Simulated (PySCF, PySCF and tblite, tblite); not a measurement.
# C5H10: conformers and averaged spectra

Aim: find the conformers of C5H10 (`CCC1CC1`), weigh them, and average their properties.

Computed with tblite 0.8.0 (tight binding) and PySCF 2.14.0 (DFT, with response routines of our own); each step states its level. Atoms count from 0 throughout.

## Step 1: The molecule as given

15 atoms, charge 0, multiplicity 1; geometry from: MMFF94s geometry.

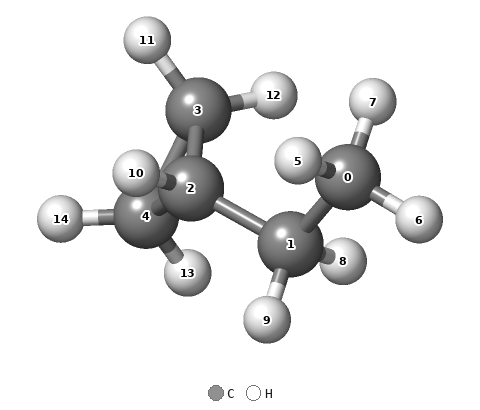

The starting geometry (carbon grey, hydrogen white), atoms numbered.

## Step 2: GFN2-xTB relaxation, conformer 1

The job: settings as JSON, then the geometry in Å.

```
{"job": {"xc": "GFN2-xTB", "basis": "xTB", "kind": "relax"}, "charge": 0, "multiplicity": 1}
C     -1.969100    -0.160400     0.212400
C     -0.757300     0.702800    -0.073300
C      0.500900     0.062800     0.486900
C      1.246000    -0.950300    -0.330800
C      1.832000     0.408900    -0.101200
H     -2.119800    -0.311300     1.286200
H     -2.876500     0.327800    -0.185200
H     -1.876200    -1.137800    -0.251300
H     -0.659900     0.859800    -1.142900
H     -0.889100     1.680600     0.405800
H      0.441400    -0.068800     1.557500
H      1.689600    -1.794000     0.210500
H      0.884000    -1.205500    -1.304900
H      1.876000     1.083000    -0.960200
H      2.673600     0.510300     0.568200
```

Command:

```sh
OMP_NUM_THREADS=1 python ens_run.py task.json out
```

The driver reads the study from task.json and runs its stages one after another.

Log:

```text
step      E/eV     max force
  0    -429.37157    1.000
  1    -429.39424    0.198
  2    -429.39642    0.159
  3    -429.39859    0.095
  4    -429.39927    0.078
  5    -429.39996    0.067
  6    -429.40037    0.059
  7    -429.40069    0.043
  8    -429.40084    0.024
  9    -429.40084    0.024
 10    -429.40089    0.020
 11    -429.40097    0.018
 12    -429.40101    0.018
 13    -429.40111    0.019
 14    -429.40117    0.020
 15    -429.40124    0.022
 16    -429.40130    0.023
 17    -429.40136    0.020
 18    -429.40139    0.015
 19    -429.40142    0.015
 20    -429.40145    0.012
 21    -429.40147    0.010
 22    -429.40148    0.008
 23    -429.40149    0.006
 24    -429.40150    0.005
 25    -429.40150    0.006
 26    -429.40151    0.007
 27    -429.40152    0.008
 28    -429.40152    0.008
 29    -429.40153    0.007
 30    -429.40154    0.007
 31    -429.40155    0.008
 32    -429.40156    0.008
 33    -429.40157    0.008
 34    -429.40158    0.008
 35    -429.40159    0.009
 36    -429.40160    0.009
 37    -429.40162    0.011
 38    -429.40163    0.009
 39    -429.40163    0.005
 40    -429.40164    0.003
```

Relaxing gained 0.030 eV and moved the atoms by 0.02 Å on average (rms).

**GFN2-xTB relaxation, conformer 2**

The job: settings as JSON, then the geometry in Å.

```
{"job": {"xc": "GFN2-xTB", "basis": "xTB", "kind": "relax"}, "charge": 0, "multiplicity": 1}
C      1.686500    -0.185700     0.394000
C      0.845700     0.068100    -0.865100
C     -0.615900     0.251800    -0.652200
C     -1.444700    -0.694300     0.164100
C     -1.244500     0.712900     0.648800
H      1.336000    -1.072300     0.933500
H      2.728700    -0.332100     0.120700
H      1.639800     0.676600     1.080900
H      1.250000     0.951400    -1.357400
H      0.992400    -0.775300    -1.543200
H     -1.087900     0.609100    -1.575800
H     -2.428900    -0.981900    -0.195700
H     -0.950400    -1.492700     0.727900
H     -0.618300     0.872600     1.511400
H     -2.092900     1.399800     0.586200
```

Log:

```text
step      E/eV     max force
  0    -429.27660    1.067
  1    -429.30815    0.255
  2    -429.31207    0.171
  3    -429.31415    0.136
  4    -429.31503    0.098
  5    -429.31590    0.078
  6    -429.31642    0.060
  7    -429.31679    0.053
  8    -429.31699    0.039
  9    -429.31699    0.039
 10    -429.31707    0.028
 11    -429.31721    0.021
 12    -429.31726    0.023
 13    -429.31741    0.027
 14    -429.31750    0.027
 15    -429.31764    0.032
 16    -429.31779    0.036
 17    -429.31795    0.033
 18    -429.31806    0.027
 19    -429.31813    0.022
 20    -429.31818    0.018
 21    -429.31822    0.017
 22    -429.31826    0.016
 23    -429.31828    0.011
 24    -429.31830    0.011
 25    -429.31832    0.012
 26    -429.31833    0.009
 27    -429.31834    0.007
 28    -429.31835    0.007
 29    -429.31836    0.009
 30    -429.31837    0.010
 31    -429.31838    0.008
 32    -429.31839    0.008
 33    -429.31840    0.007
 34    -429.31841    0.008
 35    -429.31842    0.008
 36    -429.31843    0.009
 37    -429.31844    0.012
 38    -429.31846    0.010
 39    -429.31846    0.007
 40    -429.31847    0.005
 41    -429.31847    0.006
 42    -429.31848    0.007
 43    -429.31848    0.006
 44    -429.31848    0.004
```

Gain 0.042 eV; displacement 0.03 Å root mean square.

## Step 3: DFT optimisation, start 1: PBE0-D3(BJ)/def2-SVP

The job: settings as JSON, then the geometry in Å.

```
{"job": {"kind": "geom", "xc": "PBE0", "basis": "def2-SVP", "d3": "d3bj", "grid": 1, "maxiter": 40}, "charge": 0, "multiplicity": 1}
C     -1.980251    -0.161483     0.208773
C     -0.755847     0.707817    -0.062568
C      0.500342     0.077321     0.490612
C      1.235372    -0.950045    -0.315418
C      1.836193     0.406734    -0.102383
H     -2.122417    -0.294020     1.279172
H     -2.876157     0.297319    -0.203110
H     -1.853972    -1.142839    -0.242916
H     -0.643726     0.853089    -1.139081
H     -0.900320     1.691415     0.393141
H      0.468367    -0.077618     1.562994
H      1.675796    -1.793742     0.193726
H      0.858833    -1.186759    -1.299186
H      1.865738     1.085685    -0.941232
H      2.687636     0.495115     0.555202
```

Log:

```text
step      E/eV     max force
  0     -5337.55434   0.7810
  1     -5337.59336   0.1664
  2     -5337.59406   0.0088
```

Run time: 17 s. Hardware: 1 thread of Intel Xeon at 2.60GHz, shared host; peak memory 0.46 GiB.

The energy fell by 0.040 eV, and the atoms moved 0.02 Å (root mean square).

## Step 4: DFT optimisation, start 2: PBE0-D3(BJ)/def2-SVP

The job: settings as JSON, then the geometry in Å.

```
{"job": {"kind": "geom", "xc": "PBE0", "basis": "def2-SVP", "d3": "d3bj", "grid": 1, "maxiter": 40}, "charge": 0, "multiplicity": 1}
C      1.670414    -0.186468     0.403040
C      0.860762     0.072553    -0.861973
C     -0.632047     0.247191    -0.656636
C     -1.440393    -0.700774     0.176524
C     -1.237298     0.713230     0.632052
H      1.299709    -1.057571     0.936755
H      2.710592    -0.368182     0.141784
H      1.636557     0.671839     1.069295
H      1.247484     0.973959    -1.346276
H      1.011885    -0.759085    -1.557506
H     -1.119736     0.604223    -1.558047
H     -2.416709    -0.994396    -0.179250
H     -0.927009    -1.484568     0.711402
H     -0.593889     0.882462     1.480280
H     -2.074736     1.393575     0.586643
```

Log:

```text
step      E/eV     max force
  0     -5337.49576   0.7156
  1     -5337.53184   0.1998
  2     -5337.53325   0.0504
  3     -5337.53412   0.0606
  4     -5337.53383   0.0804
  5     -5337.53419   0.0427
  6     -5337.53407   0.0486
  7     -5337.53371   0.0512
  8     -5337.53390   0.0054
```

Wall time 46 s (1 thread of Intel Xeon at 2.60GHz, shared host); peak memory 0.48 GiB.

Relaxing gained 0.038 eV and moved the atoms by 0.15 Å on average (rms).

## Step 5: Shieldings, conformer 1: wB97X-D/pcSseg-1 in chloroform

The job: settings as JSON, then the geometry in Å.

```
{"job": {"xc": "wB97X-D", "basis": "pcSseg-1", "solvent": "chloroform", "kind": "nmr", "pop": true}, "charge": 0, "multiplicity": 1}
C     -1.991055    -0.155897     0.202133
C     -0.756838     0.696603    -0.051211
C      0.508082     0.079115     0.490773
C      1.246267    -0.953728    -0.310032
C      1.841870     0.409867    -0.107276
H     -2.152583    -0.311231     1.281023
H     -2.900039     0.312160    -0.205806
H     -1.885938    -1.150106    -0.260123
H     -0.634675     0.864643    -1.135927
H     -0.894286     1.697309     0.394862
H      0.498855    -0.081205     1.575777
H      1.696485    -1.802528     0.211586
H      0.855936    -1.197161    -1.303395
H      1.859313     1.092708    -0.962329
H      2.704194     0.507441     0.557671
```

Log:

```text
coarse grid: 11632 points
cycle   1  E = -196.3864568219  dE =  6.643e-01  |g| = 2.262e-01  |ddm| = 3.167e+00
cycle   2  E = -196.3975904536  dE = -1.113e-02  |g| = 1.388e-01  |ddm| = 2.984e-01
cycle   3  E = -196.4023695014  dE = -4.779e-03  |g| = 2.519e-02  |ddm| = 1.151e-01
cycle   4  E = -196.4025449101  dE = -1.754e-04  |g| = 4.640e-03  |ddm| = 2.759e-02
cycle   5  E = -196.4025496333  dE = -4.723e-06  |g| = 1.654e-03  |ddm| = 4.900e-03
final grid: 109760 points
cycle   6  E = -196.4360203162  dE = -1.988e-04  |g| = 3.994e-03  |ddm| = 4.210e-02
cycle   7  E = -196.4360240733  dE = -3.757e-06  |g| = 2.630e-03  |ddm| = 8.974e-03
cycle   8  E = -196.4360256639  dE = -1.591e-06  |g| = 5.536e-04  |ddm| = 2.315e-03
cycle   9  E = -196.4360257740  dE = -1.100e-07  |g| = 8.820e-05  |ddm| = 1.196e-03
cycle  10  E = -196.4360257765  dE = -2.538e-09  |g| = 4.040e-05  |ddm| = 2.002e-04
cycle  11  E = -196.4360257770  dE = -5.050e-10  |g| = 7.594e-06  |ddm| = 7.564e-05
converged SCF energy = -196.4360257770

GIAO shielding tensors (ppm)
atom      isotropic    diamagn.    paramagn.     s11        s22        s33       span
  0 C      169.087     246.455     -77.368    157.399    164.085    185.777     28.377
  1 C      154.522     245.476     -90.954    137.504    153.088    172.974     35.470
  2 C      171.091     250.049     -78.958    140.432    157.678    215.162     74.730
  3 C      179.323     252.483     -73.160    147.515    174.103    216.350     68.835
  4 C      178.966     254.001     -75.034    150.251    173.083    213.566     63.315
  5 H       30.345      29.476       0.869     26.359     28.282     36.395     10.036
  6 H       30.299      28.213       2.087     25.733     27.255     37.910     12.177
  7 H       30.332      30.243       0.089     25.682     29.729     35.584      9.902
  8 H       31.195      31.737      -0.541     26.032     31.111     36.443     10.412
  9 H       29.501      30.331      -0.829     24.006     28.850     35.648     11.642
 10 H       30.892      32.140      -1.248     24.322     28.649     39.706     15.384
 11 H       30.952      30.652       0.299     25.416     26.408     41.031     15.615
 12 H       31.383      31.614      -0.231     26.311     28.256     39.582     13.271
 13 H       31.290      31.367      -0.077     25.493     28.588     39.789     14.297
 14 H       30.903      30.335       0.569     25.106     26.503     41.101     15.995
```

It took 16 s on 1 thread of Intel Xeon at 2.60GHz, shared host; peak memory 0.79 GiB.

Key values: HOMO -9.76 eV, LUMO 3.59 eV; dipole 0.15 D.

## Step 6: Single-point energy, conformer 1: B3LYP/def2-TZVP in chloroform

Changed since step 5:

```diff
@@ -1,2 +1,2 @@
-{"job": {"xc": "wB97X-D", "basis": "pcSseg-1", "solvent": "chloroform", "kind": "nmr", "pop": true}, "charge": 0, "multiplicity": 1}
+{"job": {"xc": "B3LYP", "basis": "def2-TZVP", "solvent": "chloroform", "kind": "sp"}, "charge": 0, "multiplicity": 1}
 C     -1.991055    -0.155897     0.202133
```

Log:

```text
coarse grid: 11632 points
cycle   1  E = -196.5546245346  dE =  3.890e-01  |g| = 4.521e-01  |ddm| = 2.602e+00
cycle   2  E = -196.5258511966  dE =  2.877e-02  |g| = 5.671e-01  |ddm| = 8.633e-01
cycle   3  E = -196.6108929066  dE = -8.504e-02  |g| = 3.359e-02  |ddm| = 5.297e-01
cycle   4  E = -196.6110279387  dE = -1.350e-04  |g| = 2.280e-02  |ddm| = 3.996e-02
cycle   5  E = -196.6111445989  dE = -1.167e-04  |g| = 4.811e-03  |ddm| = 1.653e-02
cycle   6  E = -196.6111498556  dE = -5.257e-06  |g| = 5.323e-04  |ddm| = 3.584e-03
final grid: 109760 points
cycle   7  E = -196.6031002669  dE = -6.620e-05  |g| = 6.083e-03  |ddm| = 7.682e-02
cycle   8  E = -196.6030952445  dE =  5.022e-06  |g| = 7.480e-03  |ddm| = 1.119e-02
cycle   9  E = -196.6031095467  dE = -1.430e-05  |g| = 3.418e-04  |ddm| = 5.903e-03
cycle  10  E = -196.6031095630  dE = -1.622e-08  |g| = 2.334e-04  |ddm| = 4.601e-04
cycle  11  E = -196.6031095753  dE = -1.230e-08  |g| = 3.693e-05  |ddm| = 1.565e-04
cycle  12  E = -196.6031095756  dE = -2.957e-10  |g| = 6.139e-06  |ddm| = 3.458e-05
converged SCF energy = -196.6031095756
```

Run time: 12 s. Hardware: 1 thread of Intel Xeon at 2.60GHz, shared host; peak memory 0.9 GiB.

Key values: HOMO -7.60 eV, LUMO 1.22 eV; dipole 0.15 D.

## Step 7: Shieldings, conformer 2: wB97X-D/pcSseg-1 in chloroform

The job: settings as JSON, then the geometry in Å.

```
{"job": {"xc": "wB97X-D", "basis": "pcSseg-1", "solvent": "chloroform", "kind": "nmr", "pop": false}, "charge": 0, "multiplicity": 1}
C      1.669899    -0.273707     0.380430
C      0.862354     0.108464    -0.849801
C     -0.636948     0.220302    -0.664161
C     -1.419056    -0.677552     0.249060
C     -1.268514     0.780781     0.576219
H      1.378289    -1.259653     0.774751
H      2.742025    -0.325431     0.138265
H      1.556145     0.460039     1.193782
H      1.233331     1.073399    -1.238245
H      1.055595    -0.628270    -1.649433
H     -1.153972     0.483058    -1.594095
H     -2.392766    -1.040876    -0.090108
H     -0.872455    -1.392957     0.869588
H     -0.620994     1.045459     1.416752
H     -2.137347     1.434932     0.465083
```

Log:

```text
coarse grid: 11632 points
cycle   1  E = -196.3824714827  dE =  6.688e-01  |g| = 2.259e-01  |ddm| = 3.172e+00
cycle   2  E = -196.3933853680  dE = -1.091e-02  |g| = 1.424e-01  |ddm| = 2.983e-01
cycle   3  E = -196.3983488216  dE = -4.963e-03  |g| = 2.664e-02  |ddm| = 1.211e-01
cycle   4  E = -196.3985440527  dE = -1.952e-04  |g| = 3.953e-03  |ddm| = 2.864e-02
cycle   5  E = -196.3985476118  dE = -3.559e-06  |g| = 1.430e-03  |ddm| = 4.882e-03
final grid: 109760 points
cycle   6  E = -196.4333170745  dE = -2.030e-04  |g| = 5.055e-03  |ddm| = 4.469e-02
cycle   7  E = -196.4333216093  dE = -4.535e-06  |g| = 3.806e-03  |ddm| = 1.056e-02
cycle   8  E = -196.4333249517  dE = -3.342e-06  |g| = 4.141e-04  |ddm| = 2.818e-03
cycle   9  E = -196.4333250252  dE = -7.348e-08  |g| = 9.651e-05  |ddm| = 1.157e-03
cycle  10  E = -196.4333250279  dE = -2.684e-09  |g| = 3.749e-05  |ddm| = 1.753e-04
cycle  11  E = -196.4333250283  dE = -4.003e-10  |g| = 8.289e-06  |ddm| = 6.478e-05
converged SCF energy = -196.4333250283

GIAO shielding tensors (ppm)
atom      isotropic    diamagn.    paramagn.     s11        s22        s33       span
  0 C      177.336     248.027     -70.691    172.013    172.734    187.260     15.247
  1 C      162.775     244.064     -81.289    153.673    162.237    172.416     18.743
  2 C      173.595     249.916     -76.321    141.153    160.929    218.703     77.550
  3 C      184.350     252.770     -68.420    160.737    177.467    214.848     54.111
  4 C      184.345     252.801     -68.456    160.942    177.288    214.804     53.862
  5 H       30.942      30.666       0.277     25.680     30.412     36.734     11.054
  6 H       30.524      28.275       2.249     25.803     27.482     38.287     12.483
  7 H       30.955      30.679       0.276     25.685     30.457     36.722     11.037
  8 H       29.710      29.893      -0.183     24.438     28.268     36.425     11.987
  9 H       29.707      29.887      -0.179     24.426     28.260     36.435     12.009
 10 H       30.620      31.284      -0.665     23.164     28.148     40.546     17.383
 11 H       31.118      30.314       0.803     25.090     26.528     41.735     16.645
 12 H       31.045      31.860      -0.815     24.539     29.553     39.042     14.503
 13 H       31.057      31.844      -0.788     24.556     29.543     39.071     14.515
 14 H       31.118      30.322       0.795     25.094     26.537     41.722     16.627
```

Wall time 15 s (1 thread of Intel Xeon at 2.60GHz, shared host); peak memory 0.8 GiB.

Key values: HOMO -9.66 eV, LUMO 3.50 eV; dipole 0.27 D.

## Step 8: Single-point energy, conformer 2: B3LYP/def2-TZVP in chloroform

Changed since step 7:

```diff
@@ -1,2 +1,2 @@
-{"job": {"xc": "wB97X-D", "basis": "pcSseg-1", "solvent": "chloroform", "kind": "nmr", "pop": false}, "charge": 0, "multiplicity": 1}
+{"job": {"xc": "B3LYP", "basis": "def2-TZVP", "solvent": "chloroform", "kind": "sp"}, "charge": 0, "multiplicity": 1}
 C      1.669899    -0.273707     0.380430
```

Log:

```text
coarse grid: 11632 points
cycle   1  E = -196.5507559891  dE =  3.905e-01  |g| = 4.532e-01  |ddm| = 2.595e+00
cycle   2  E = -196.5187558473  dE =  3.200e-02  |g| = 5.799e-01  |ddm| = 8.190e-01
cycle   3  E = -196.6068815851  dE = -8.813e-02  |g| = 3.678e-02  |ddm| = 4.971e-01
cycle   4  E = -196.6071114279  dE = -2.298e-04  |g| = 1.809e-02  |ddm| = 4.367e-02
cycle   5  E = -196.6071780082  dE = -6.658e-05  |g| = 6.515e-03  |ddm| = 1.459e-02
cycle   6  E = -196.6071879339  dE = -9.926e-06  |g| = 5.626e-04  |ddm| = 4.605e-03
final grid: 109760 points
cycle   7  E = -196.6002051870  dE = -6.701e-05  |g| = 6.362e-03  |ddm| = 8.175e-02
cycle   8  E = -196.6001994809  dE =  5.706e-06  |g| = 7.899e-03  |ddm| = 1.136e-02
cycle   9  E = -196.6002152486  dE = -1.577e-05  |g| = 4.116e-04  |ddm| = 5.834e-03
cycle  10  E = -196.6002152838  dE = -3.526e-08  |g| = 1.613e-04  |ddm| = 5.473e-04
cycle  11  E = -196.6002152889  dE = -5.026e-09  |g| = 6.506e-05  |ddm| = 1.349e-04
cycle  12  E = -196.6002152898  dE = -9.766e-10  |g| = 6.987e-06  |ddm| = 4.833e-05
converged SCF energy = -196.6002152898
```

Wall time 12 s (1 thread of Intel Xeon at 2.60GHz, shared host); peak memory 0.88 GiB.

This run: HOMO -7.50 eV, LUMO 1.17 eV; dipole 0.25 D.

(Part 1 of 3 ends here.)
